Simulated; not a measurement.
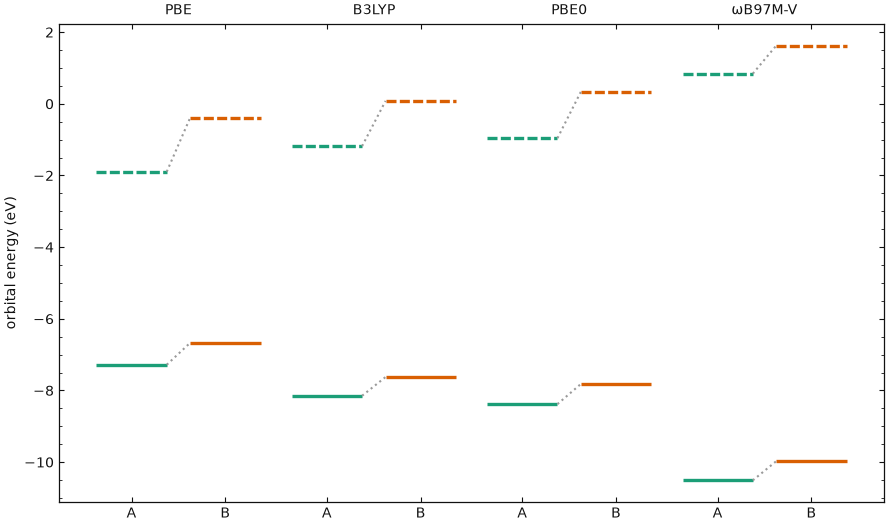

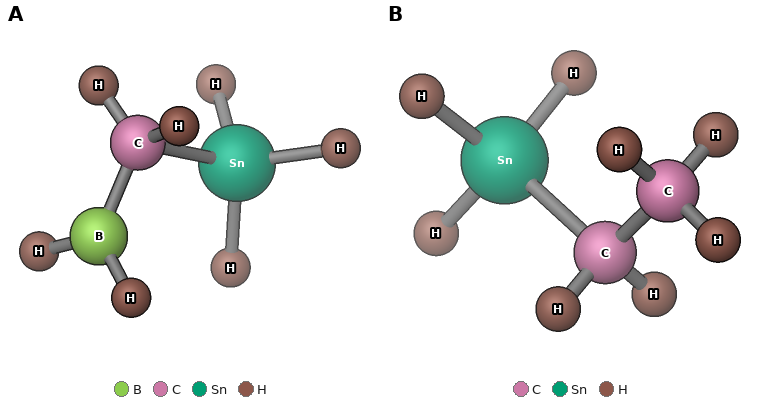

One change: A, CH₇BSn (SMILES B[CH2][SnH3]), becomes B, C₂H₈Sn (SMILES C[CH2][SnH3]). BH₂ on C is replaced by CH₃. HOMO (solid) and LUMO (dashed) computed in def2-TZVPP at PBE0-D4/def2-TZVP geometries, both minima by their frequencies, gas phase. Empty levels above zero depend strongly on the basis.

Question: What does the change do to HOMO and LUMO?

Answer: PBE: the HOMO rises by 0.61 eV, the LUMO rises by 1.51 eV, and the separation goes from 5.39 to 6.28 eV. B3LYP: the HOMO rises by 0.52 eV, the LUMO rises by 1.26 eV, and the separation goes from 6.97 to 7.71 eV. PBE0: the HOMO rises by 0.56 eV, the LUMO rises by 1.30 eV, and the separation goes from 7.42 to 8.16 eV. ωB97M-V: the HOMO rises by 0.54 eV, the LUMO rises by 0.78 eV, and the separation goes from 11.35 to 11.60 eV.

Question: Do the functionals agree on the effect?

Answer: They agree on the direction for both levels; the HOMO shift lies between 0.52 and 0.61 eV and the LUMO shift between 0.78 and 1.51 eV, while the separations themselves differ by up to 6.0 eV between functionals.

Note: core potentials past krypton; spin-orbit coupling is left out, and with Sn it can shift these values.
